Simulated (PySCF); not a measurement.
# SbTe (doublet): what the fields show

```yaml
atoms:
  - { symbol: Sb, position_ang: [0.0000, 0.0000, -1.3223] }
  - { symbol: Te, position_ang: [0.0000, 0.0000, 1.2307] }
```

Core potentials replace the inner electrons of Sb and Te.

The calculation used PBE0/cc-pVDZ(-PP), non-relativistic Hamiltonian with scalar-relativistic core potentials where named, at a bond length of 2.553 Å in PySCF.

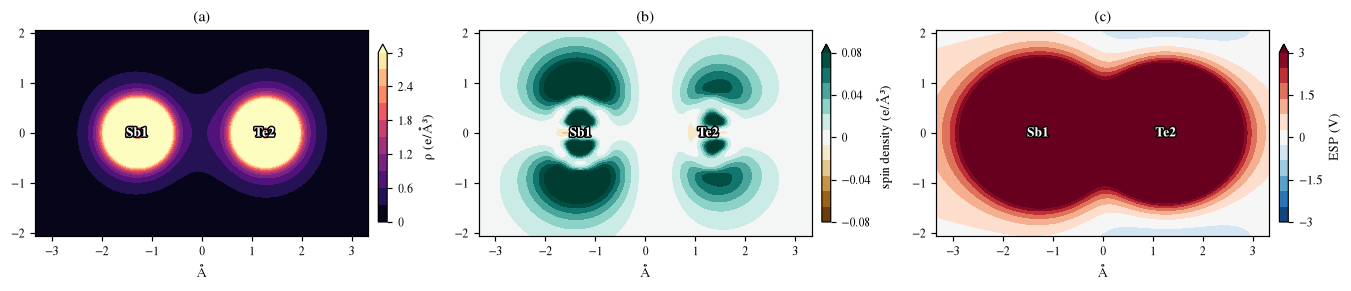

Figure 1. (a) electron density; (b) spin density (α minus β); (c) molecular electrostatic potential on a plane that holds the molecular axis.

Interpret the plot.

Answer. The plane passes through Sb and Te nuclei.
Sb–Te (2.55 Å): ρ is about 0.57 e/Å³ halfway.
The unpaired spin (1 electron) lies mostly on Sb1 (about 0.9) and Te2 (about 0.1), in electrons by Hirshfeld's partition.
In this plane, outside the dense part of the molecule, the potential is most negative (−0.5 V) near Te2.

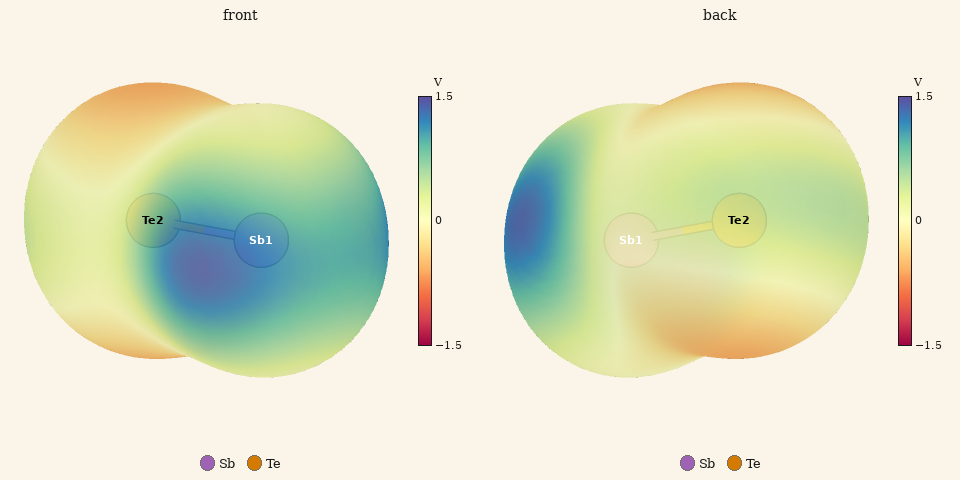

Figure 2. The electrostatic potential painted on the density surface at 0.002 e/bohr³, seen from the front and from behind; the colour scale runs from red (negative) to blue (positive).

Where is the surface potential most negative and most positive?

Answer. The most negative region (about −0.6 V) lies over Te2, the most positive (about +1.4 V) over Sb1.
